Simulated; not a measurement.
# Layer-resolved density of states of Sc₂CCl₂ MXene monolayer

The density of states of Sc₂CCl₂ MXene monolayer, projected onto the atoms of each layer (PBE-D3(BJ), 18 × 18 k-points in the plane). Symbols along the top name the layers, the dashed line is the valence edge. The brightest or darkest 1 % of values share one colour.

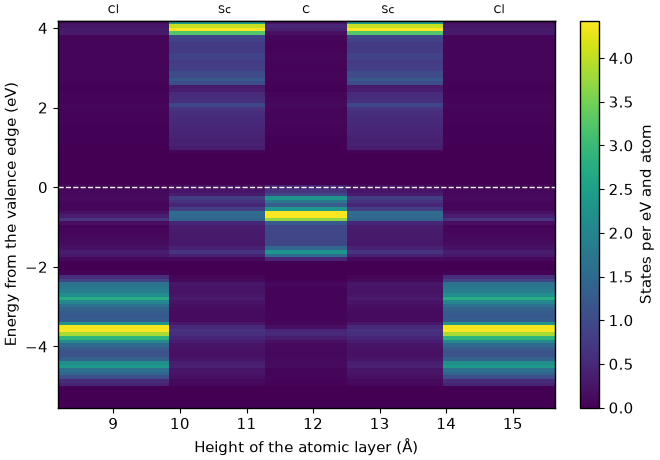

On this mesh of k-points the gap is 0.86 eV, and no layer has states in it. In the top 1 eV of the valence band the C layer at 11.9 Å has the most states per atom (2.09 per eV), in the lowest 1 eV of the conduction band the Sc layers at 10.7 and 13.1 Å (0.42). Only some of the empty bands were computed, so the map stops below the last of them and may lack states near its top. The sheet is a model: the run doesn't tell whether it can be made.

Run time: 13 s on 2 threads of Intel Xeon Platinum 8559C (Emerald Rapids), shared host (SCF, bands and DOS, PBE-D3(BJ), Sc2CCl2, 5 atoms, k-mesh 18×18×1, cutoff 420 eV).
